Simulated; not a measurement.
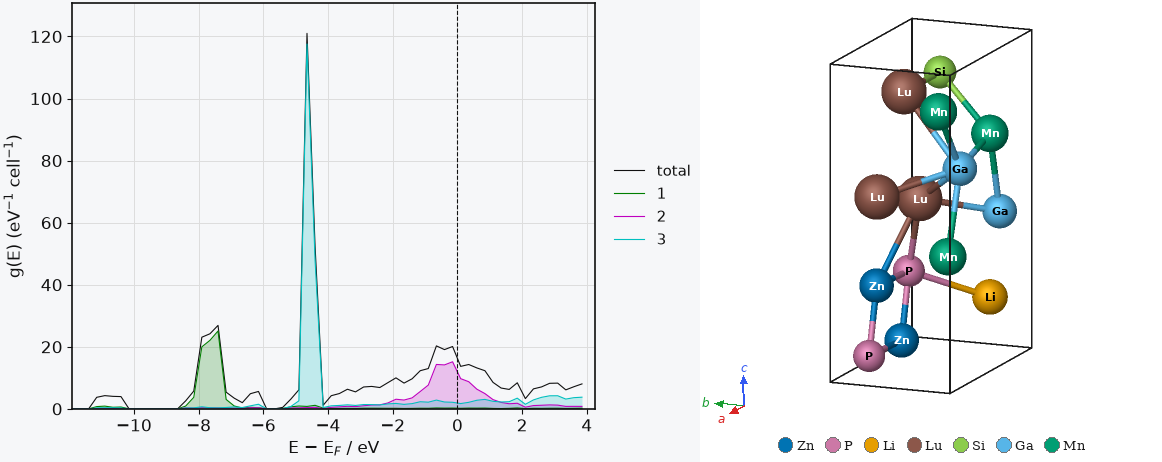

Density of states, beside the structure. Energies are counted from the Fermi level. The partial curves are projected on Löwdin-orthogonalised atomic shells.

System: LiLu$_{3}$Mn$_{3}$Zn$_{2}$Ga$_{2}$SiP$_{2}$ (interface cell), 14 atoms in the cell; a = 6.70 Å, b = 4.03 Å, c = 10.16 Å, α = 90.00°, β = 90.00°, γ = 90.00°.

Computed with an electronic-structure code: DFT with RPBE, PAW plane waves, no spin polarisation, 3×5×2 k mesh.

> Assign each number in the legend. The candidates: Lu, Mn, Zn.

1 is Zn; 2 is Mn; 3 is Lu.

> What is the density of states at the Fermi level?

It is a metal. The density of states at the Fermi level is about 17 per eV and cell (mean within 0.25 eV), or 1.2 per atom.

The run has no spin polarisation, so a magnetic state may lie lower. The atoms aren't at rest in this cell (largest force 6.5 eV/Å), so the relaxed material can differ. Spin-orbit coupling is left out, which matters for Lu.

Time and hardware: the run behind this (14 atoms in its input) took 3.8 min (wall time) on 2 threads (processor not recorded). The program was a development build.
